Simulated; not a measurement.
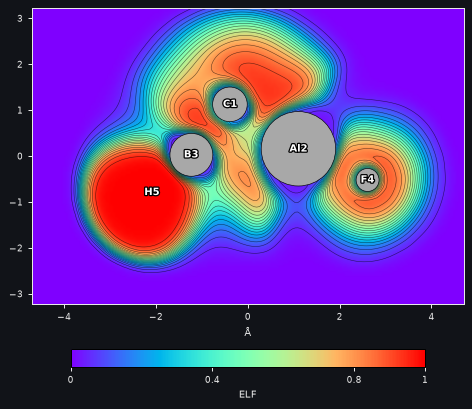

*CHAlBF. ELF on the molecular plane. Grey discs cover the atomic cores.*

Geometry: B3LYP-D3(BJ)/def2-SVP.

Level of theory: isolated molecule in a Gaussian basis; Kohn-Sham density functional theory, functional PBE0.

```xyz
5

C     0.5320    0.0855   -0.6317
Al   -0.9898   -0.7664   -0.2854
B     0.8813   -0.7435   -1.6821
F    -2.4342   -1.3900    0.2187
H     1.3363   -1.3476   -2.5995
```

**What does the map show?**

Atoms in the plane: C, Al, B, F and H. C–B (1.38 Å): the ELF peaks at about 0.90 between the atoms, as expected for a covalent bond. Al–F (1.65 Å): the ELF peaks at about 0.85 in the valence shell of F, 0.5 Å from its nucleus, and is about 0.35 at the midpoint. C–Al (1.78 Å): the ELF peaks at about 0.70 in the valence shell of C, 0.7 Å from its nucleus, and is about 0.50 at the midpoint. Al–B (2.34 Å): the ELF peaks at about 0.75 in the valence shell of B, 0.8 Å from its nucleus, and is about 0.70 at the midpoint. B–H (1.19 Å): the ELF climbs to about 1 towards the hydrogen, as it does in any bond to H; a covalent bond by its length. The ELF also peaks beside F4, away from the bonds: lone-pair regions.

The run behind this (5 atoms in its input) took 12 s (wall time) on one thread of AMD EPYC (Zen 3). Launch command: `dft run input.yaml --threads 1 --pin off --max-ram 2610MiB --events-out events.jsonl --progress --plain --runs-dir runs`. The host was shared, so the time is rough. The program was a development build.
